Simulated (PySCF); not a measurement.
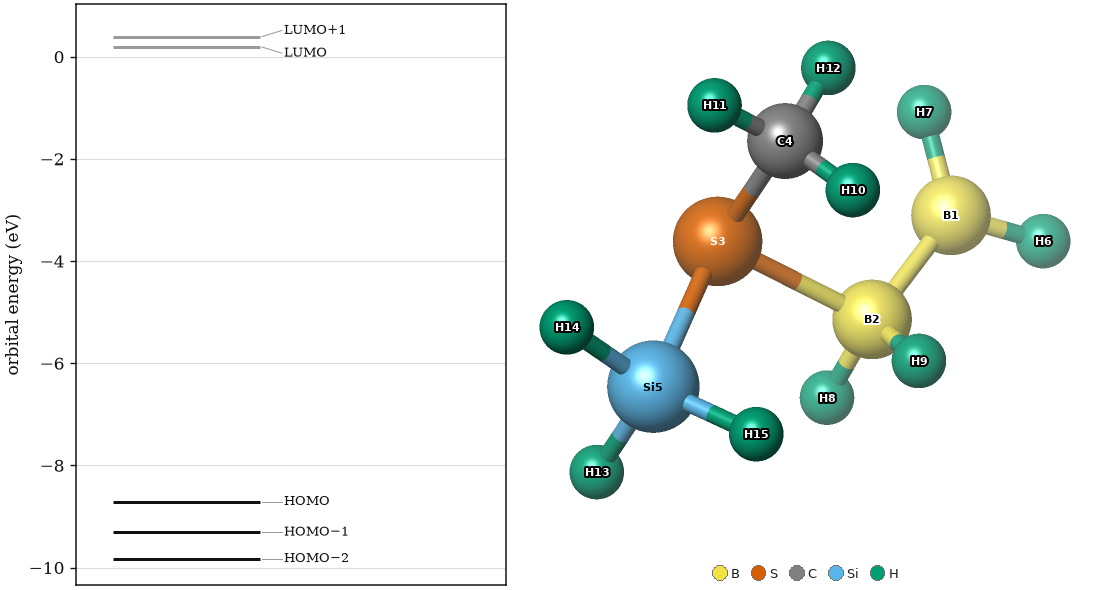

CH₁₀B₂SSi, SMILES B[BH2-][S@+](C)[SiH3]. Kohn-Sham orbital energies near the frontier, CAM-B3LYP/def2-SVPD with PySCF, at a GFN2-xTB geometry (no frequency check), isolated molecule; empty levels in grey, levels within 0.03 eV side by side.

Where do the frontier orbitals lie?

HOMO at −8.71 eV, LUMO at 0.19 eV, 8.90 eV apart.

How far below the HOMO does the next level lie?

0.60 eV.

Note: the tight-binding geometry is rougher than a DFT one and adds to the error; one conformer of a flexible molecule; empty levels above zero depend strongly on the basis.

Run time: the TDDFT CAM-B3LYP/def2-SVPD run behind this (15 atoms in its input) needed 59 s on one thread of Arm Neoverse N1, with a peak memory of 0.87 GiB. The host was shared, so the time is rough.
